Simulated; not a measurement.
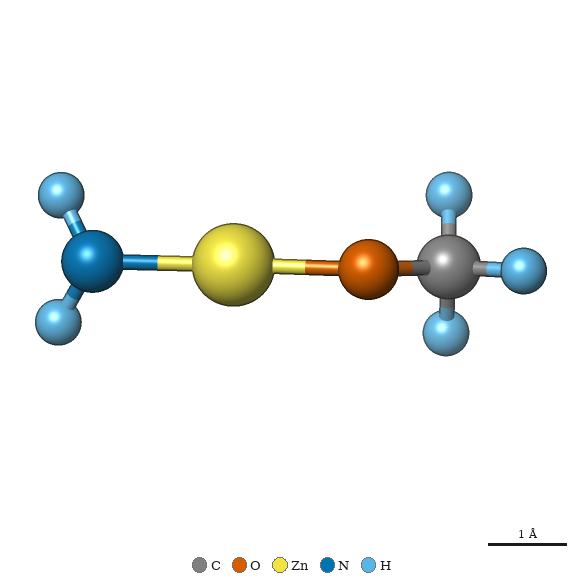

Description:

It has 9 atoms: 1 carbon, 5 hydrogen, 1 nitrogen, 1 oxygen and 1 zinc (CH₅NOZn). SMILES: `C[O][Zn][NH2]`. This geometry has Cs symmetry. Coordination, clear cases only: 1 C tetrahedral; 1 O bent; 1 N trigonal pyramidal.

The parts below concern this one geometry. Atoms keep their numbers from picture to picture. The geometry was computed by an optimisation with PBE0-D4/def2-TZVP.

## Geometry

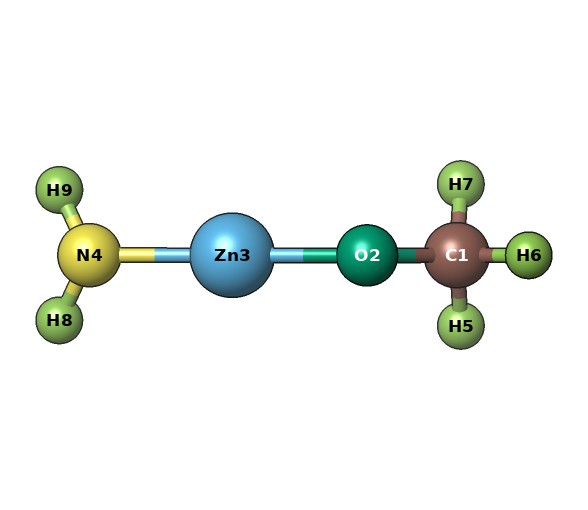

The atoms are numbered.

What are the angles O2–C1–H6, O2–C1–H5, C1–O2–Zn3, O2–Zn3–N4, Zn3–N4–H8?

| angle | degrees |
| --- | --- |
| O2–C1–H6 | 108.8 |
| O2–C1–H5 | 112.9 |
| C1–O2–Zn3 | 126.2 |
| O2–Zn3–N4 | 171.6 |
| Zn3–N4–H8 | 116.0 |

## Electronic properties

Method: RKS HSE06 (plane-wave form)-D4/def2-TZVPP.

> Give the dispersion correction at this level.

−9.3 kJ/mol.

> Give the LUMO energy (Kohn–Sham orbital) at this level.

−1.00 eV.

> What is the HOMO energy (Kohn–Sham orbital)?

−6.67 eV.

## Charges

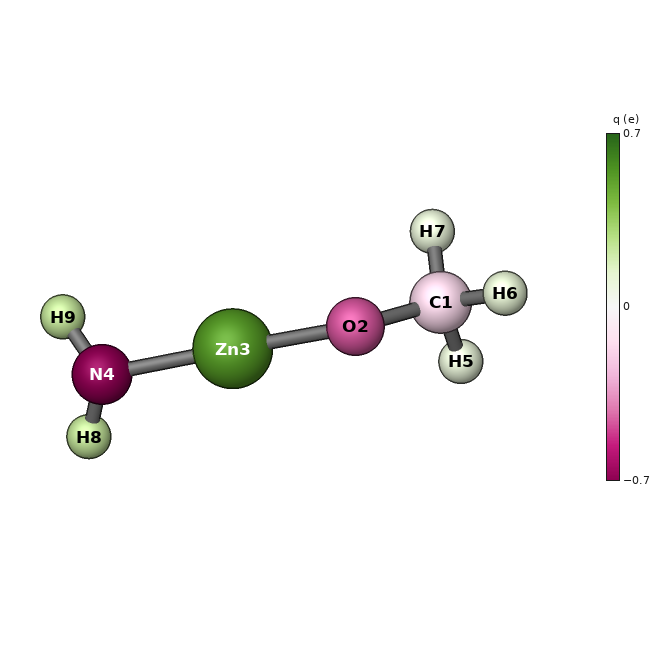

Atoms are coloured by their Mulliken charges. Properties computed with RKS PBE0-D4/def2-TZVP.

> Which atom carries the highest charge (most positive or least negative)?

Zn3 (0.53 e).

> And the lowest?

N4 (−0.70 e).

List the Mulliken charges.

| atom | value (e) |
| --- | --- |
| C1 | −0.16 |
| O2 | −0.47 |
| Zn3 | 0.53 |
| N4 | −0.70 |
| H5 | 0.10 |
| H6 | 0.12 |
| H7 | 0.10 |
| H8 | 0.24 |
| H9 | 0.24 |

## Thermal motion

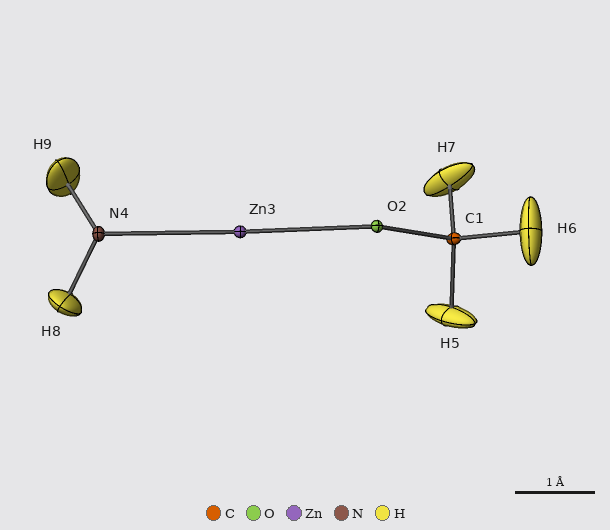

Displacement ellipsoids at the 50 % level, from the internal vibrations of the free molecule (harmonic, no overall translation or rotation; no half-axis is drawn under 0.075 Å). Vibrations computed with RKS PBE0-D4/def2-TZVP. Temperature: 0 K (zero-point motion alone).

Give the displacement parameters, one line for each set of equivalent atoms.

| atom | U_eq (Å²) | rms amplitudes (Å) |
| --- | --- | --- |
| C1 | 0.0022 | 0.035, 0.037, 0.064 |
| O2 | 0.0020 | 0.033, 0.048, 0.050 |
| Zn3 | 0.00050 | 0.014, 0.025, 0.025 |
| N4 | 0.0032 | 0.040, 0.061, 0.066 |
| H5, H7 | 0.0294 | 0.079, 0.123, 0.258 |
| H6 | 0.0361 | 0.090, 0.138, 0.285 |
| H8, H9 | 0.0392 | 0.082, 0.155, 0.295 |

Mulliken values depend strongly on the basis set and can even reverse the polarity of a bond.

Run times: 3 timed runs behind this (inputs of 9 atoms) needed 1 to 45 s of wall time each, on 4 threads of AMD EPYC 9R45. For example: PBE0-D4/def2-TZVP relaxation, 14 s; PBE0-D4/def2-TZVP vibrational analysis, 45 s. Launch command: `dft run in.yaml --threads 4 --pin off --events-out ev --progress --plain --max-ram 10444MiB`. Each time covers all that its run computed. The hosts were shared with other jobs. The program was a development build.
